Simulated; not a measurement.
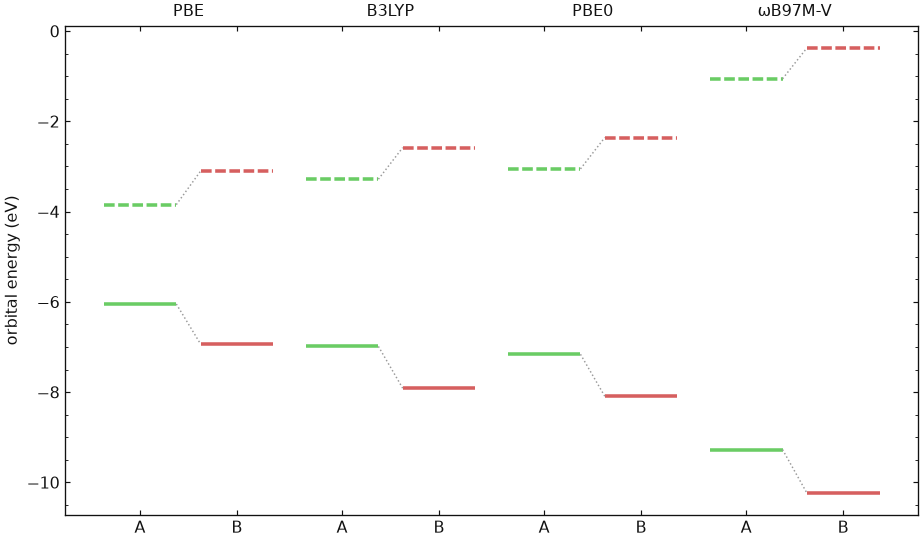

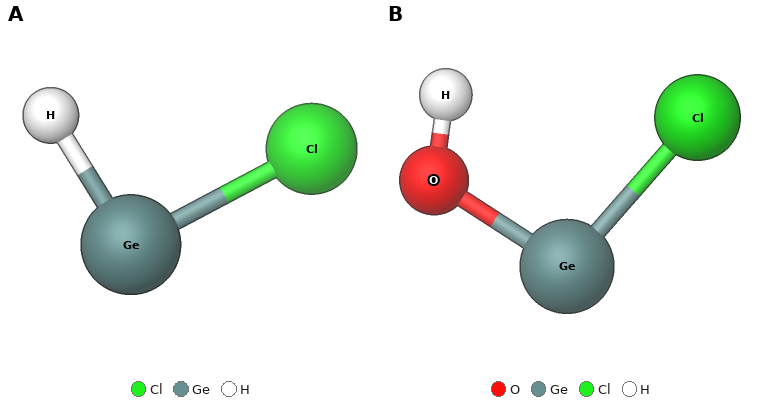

One change: A, GeHCl (SMILES [Cl][GeH]), becomes B, GeHOCl (SMILES [OH][Ge][Cl]). H on Ge is replaced by OH. HOMO (solid) and LUMO (dashed) computed in def2-TZVPP at PBE0-D4/def2-TZVP geometries, both minima by their frequencies, gas phase.

What does the change do to HOMO and LUMO?

Answer. PBE: the HOMO falls by 0.89 eV, the LUMO rises by 0.74 eV, and the separation goes from 2.20 to 3.83 eV. B3LYP: the HOMO falls by 0.92 eV, the LUMO rises by 0.70 eV, and the separation goes from 3.71 to 5.33 eV. PBE0: the HOMO falls by 0.93 eV, the LUMO rises by 0.69 eV, and the separation goes from 4.11 to 5.73 eV. ωB97M-V: the HOMO falls by 0.96 eV, the LUMO rises by 0.68 eV, and the separation goes from 8.22 to 9.86 eV.

Do the functionals agree on the effect?

Answer. They agree on the direction for both levels; the HOMO shift lies between −0.96 and −0.89 eV and the LUMO shift between 0.68 and 0.74 eV, while the separations themselves differ by up to 6.0 eV between functionals.
